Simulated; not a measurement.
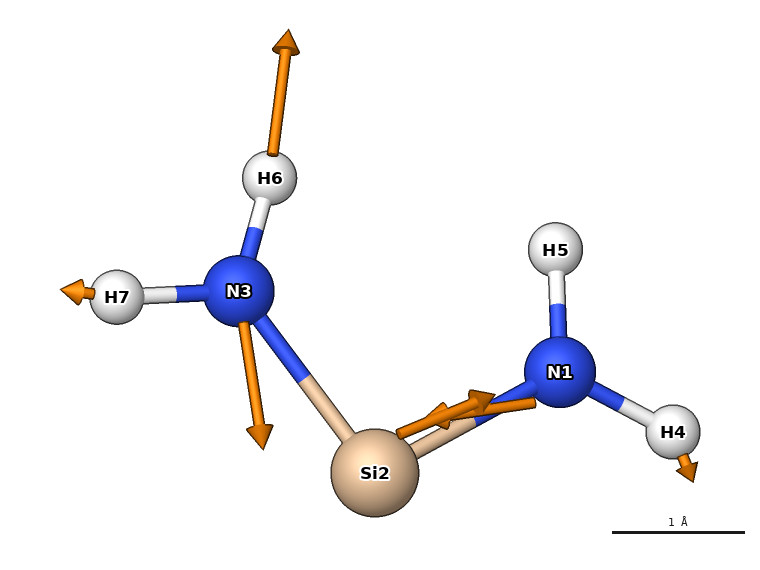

Arrows show the forces on the atoms, 0.6 Å of arrow for 1 eV/Å; forces under a tenth of the largest aren't drawn. Level of theory: RHF-CCSD(T) (frozen core)/def2-TZVPP.

Along which bond is the force strongest?

N3–H6, now 0.975 Å: the forces push its atoms apart, so a first step downhill lengthens it.

List the force components in the frame of the picture (x right, y up, z towards the viewer), in eV/Å.

```tsv
atom	Fx	Fy	Fz
N1	−1.41	−0.21	0.56
Si2	1.23	0.51	−0.57
N3	0.25	−1.62	0.38
H4	0.14	−0.36	0.03
H5	0.01	0.02	0.05
H6	0.20	1.60	−0.60
H7	−0.43	0.06	0.15
```

Cost: the CCSD(T)/def2-TZVPP run behind this (7 atoms in its input) needed 61 s on 4 threads (processor not recorded). The program was a development build.
